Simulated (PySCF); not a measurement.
# CH3O (hydroxymethyl radical) at USVWN5/STO-3G

What is the energy change on altering one bond length of CH3O (hydroxymethyl radical) at USVWN5/STO-3G? 

The results are computed with PySCF 2.14.0.

8 further runs of the same task are left out: 8 set aside as unsound or not needed.

## 1. The molecule

CH3O: 5 atoms, total charge 0, spin state doublet. As SMILES, `[CH2]O`. Geometry: relaxed at PBE0-D4/def2-TZVP. This is one conformer, not always the lowest.

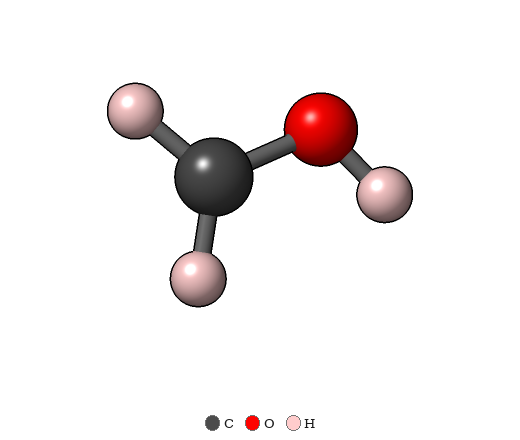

The structure, seen from a chosen angle (carbon dark grey, oxygen red, hydrogen pink).

## 2. The energy at USVWN5/STO-3G

start.xyz reads:

```xyz
5
CH3O
C     -0.327200    -0.313600     0.020200
O      0.269400     0.900700     0.120200
H     -1.375200    -0.266500    -0.236200
H      0.274300    -1.179600    -0.230000
H      1.208500     0.785300     0.284400
```

run.py reads:

```python
from pyscf import gto, dft

system = gto.M(
    atom='start.xyz',
    basis='sto-3g',
    max_memory=1860,
    verbose=3,
    spin=1,
)

mf = dft.UKS(system)
mf.xc = 'svwn'
mf.grids.level = 5
mf.conv_tol = 1e-10
mf.kernel()
if not mf.converged:
    mf = mf.newton().run(mf.mo_coeff, mf.mo_occ)

energy = mf.e_tot
print('E(%s) = %.9f' % ('SVWN5', energy))
```

Run with:

```console
$ OMP_NUM_THREADS=1 python run.py
```

What it wrote:

```text
converged SCF energy = -112.566406035405  <S^2> = 0.75123068  2S+1 = 2.0012303
E(SVWN5) = -112.566406035
```

Wall time 2.1 s (1 thread of Arm Neoverse V1, shared host); peak memory 0.14 GiB.

## 3. The distorted shape, same level

calc.py reads:

```python
from pyscf import gto, dft

mol = gto.Mole()
mol.atom = '''
C     -0.625521    -0.920794    -0.029804
O      0.269400     0.900700     0.120200
H     -1.673521    -0.873694    -0.286204
H     -0.024021    -1.786794    -0.280004
H      1.208500     0.785300     0.284400
'''
mol.basis = 'sto-3g'
mol.max_memory = 1860
mol.verbose = 3
mol.spin = 1
mol.build()

mf = dft.UKS(mol, xc='svwn')
mf.grids.level = 5
mf.conv_tol = 1e-10
mf.kernel()
if not mf.converged:
    mf = mf.newton().run(mf.mo_coeff, mf.mo_occ)

e_tot = mf.e_tot
print('E = %.10f Eh' % e_tot)
```

Run with:

```console
$ OMP_NUM_THREADS=1 python calc.py
```

What it wrote:

```text
converged SCF energy = -112.42041448397  <S^2> = 0.77288851  2S+1 = 2.022759
E = -112.4204144840 Eh
```

Wall time 2.5 s (1 thread of Arm Neoverse V1, shared host); peak memory 0.14 GiB.

## 4. Results

Level: USVWN5/STO-3G.

```
                                                         quantity          value
                                        first shape: total energy  -112.56641 Eh
                                       first shape: dipole moment         1.51 D
                  first shape: HOMO energy (highest over α and β)        0.10 eV
                   first shape: LUMO energy (lowest over α and β)        1.84 eV
                                                first shape: ⟨S²⟩          0.751
                                    distorted shape: total energy  -112.42041 Eh
                                   distorted shape: dipole moment         1.31 D
              distorted shape: HOMO energy (highest over α and β)       -1.62 eV
               distorted shape: LUMO energy (lowest over α and β)        0.09 eV
                                            distorted shape: ⟨S²⟩          0.773
energy change with the C1–O2 bond stretched from 1.357 to 2.035 Å       3.973 eV
```

What this shows: With the C1–O2 bond stretched from 1.357 to 2.035 Å the energy rises by 3.97 eV (92 kcal/mol). The first shape isn't relaxed at this level, so the change isn't measured from a minimum. The minimal basis adds a large error of its own. Mulliken charges (first shape) run from -0.22 on O2 to +0.25 on H5.
